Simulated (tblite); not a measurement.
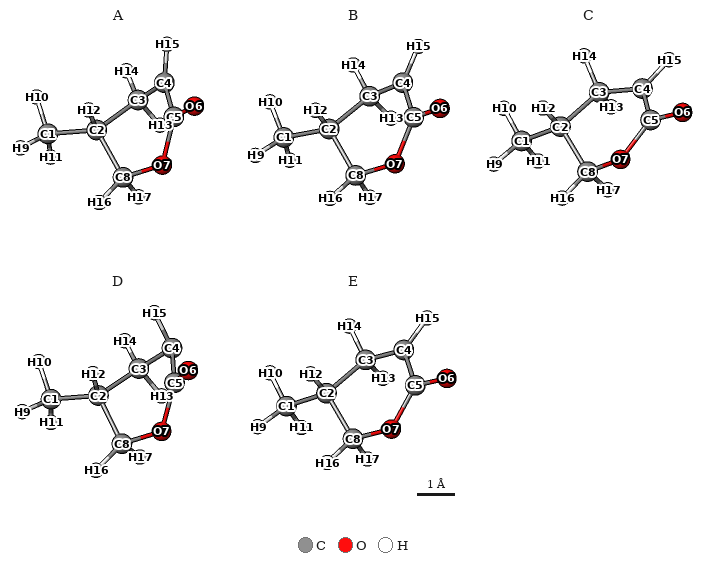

5 geometries from one relaxation of C₆H₉O₂ (multiplicity 2), in shuffled order. A ball-and-stick model, seen from a free direction.

All numbers below come from GFN2-xTB geometry optimisation, gas phase in tblite 0.8.0. 

Order the frames from highest to lowest energy.

D, A, B, E, C. They are steps 0, 10, 20, 26, 67, at +139.5 kJ/mol, +48.4 kJ/mol, +20.6 kJ/mol, +5.68 kJ/mol relative to the last. The energy falls by 139.5 kJ/mol in 67 geometry steps. The largest move after the best rigid fit is that of H15, 1.35 Å. Largest moves by element: H 1.35 Å, O 0.76 Å, C 0.44 Å. Among the contacts that change: C4–C5 1.489 → 1.431 Å, C4–H15 1.132 → 1.078 Å, C1–C2 1.471 → 1.523 Å, C1–H9 1.126 → 1.087 Å. Bond angles that change, for instance: C3–C4–H15 106.1° → 119.9°, C3–C4–C5 110.0° → 123.6°, O7–C8–H16 113.3° → 105.2°.

Time and hardware: the GFN2-xTB geometry optimisation behind this (17 atoms in its input) took 0.4 s (wall time) on one thread of Arm Neoverse V1, with a peak memory of 0.18 GiB. The host was shared with other jobs.
